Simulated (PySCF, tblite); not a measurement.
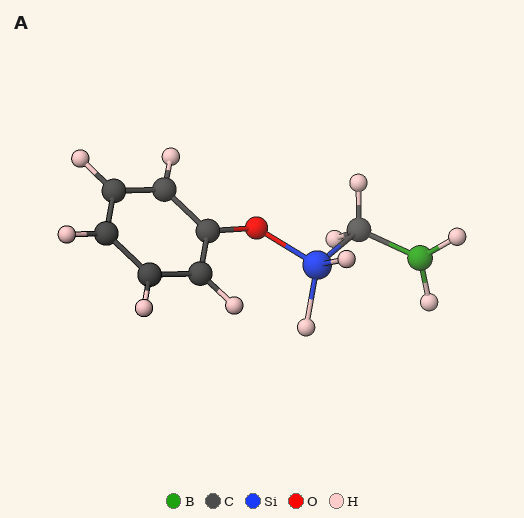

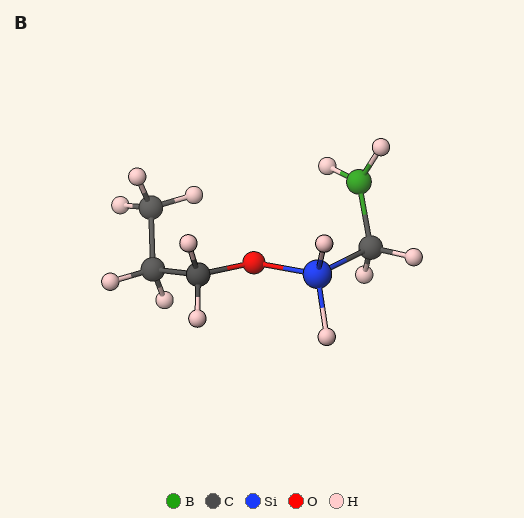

Two related species, optimised with GFN2-xTB; properties computed with PySCF 2.14.0. Both: charge 0, singlet.

### What are A and B?

A is C7H11BOSi (BC[SiH2]Oc1ccccc1), B is C4H13BOSi (BC[SiH2]OCCC).

Compare them. With PBE0/pcSseg-1: dipole moment (D), HOMO–LUMO gap (eV), HOMO energy (Kohn–Sham orbital) (eV), shielding of Si (ppm), Hirshfeld charge of Si (e), IAO charge of Si (e). With GFN2-xTB: mean Si–C length (Å), mean Si–H length (Å), mean Si–O length (Å).

```
                            quantity      A      B
                   dipole moment (D)   0.55   1.42
                  HOMO–LUMO gap (eV)   5.26   6.98
HOMO energy (Kohn–Sham orbital) (eV)  −6.78  −8.11
               shielding of Si (ppm)  381.6  375.1
          Hirshfeld charge of Si (e)   0.42   0.41
                IAO charge of Si (e)   1.02   1.03
                mean Si–C length (Å)  1.903  1.909
                mean Si–H length (Å)  1.468  1.471
                mean Si–O length (Å)  1.627  1.613
```

Each is one conformer, and GFN2-xTB frequency runs at these geometries show minima.

The geometry is semi-empirical. Around B, Si such bond lengths and angles can be off by a tenth of an ångström or more and by several degrees, and values that hang on the shape move with them.

Wall time of the runs with 20 to 21 atoms in the input: PBE0/pcSseg-1 NMR shielding in PySCF (2 runs), 54 to 91 s each. They ran on one thread of Arm Neoverse N1. Each time covers all that its run computed. The hosts were shared with other jobs.
